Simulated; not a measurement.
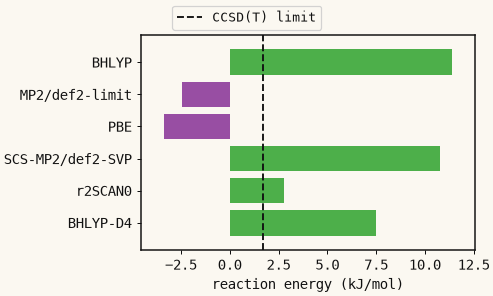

Electronic reaction energy of CH₅Cl₂NSi (N[SiH](Cl)CCl) + H₂S (S) → CH₄Cl₂SSi (S[SiH](Cl)CCl) + NH₃ (N) (SMILES in brackets) at several levels (functionals in def2-TZVPP unless a basis is named), isolated molecules at PBE0-D4 triple-zeta geometries, minima by their frequencies, no zero-point or thermal terms. The line is frozen-core CCSD(T) at the basis limit (MP2 extrapolated from triple and quadruple zeta, plus CCSD(T) less MP2 in a smaller set). No dispersion term is added to BHLYP, PBE and r2SCAN0. The distance of SCS-MP2/def2-SVP to the limit includes basis error.

What range do the values span, the line included?

From −3.4 kJ/mol (PBE) to 11.4 kJ/mol (BHLYP).

Which level comes closest to the line (CCSD(T) limit), and which misses most?

Closest r2SCAN0 (2.8 kJ/mol), against 1.7 kJ/mol; farthest BHLYP (11.4 kJ/mol).

Caveats: one conformer of each flexible molecule.
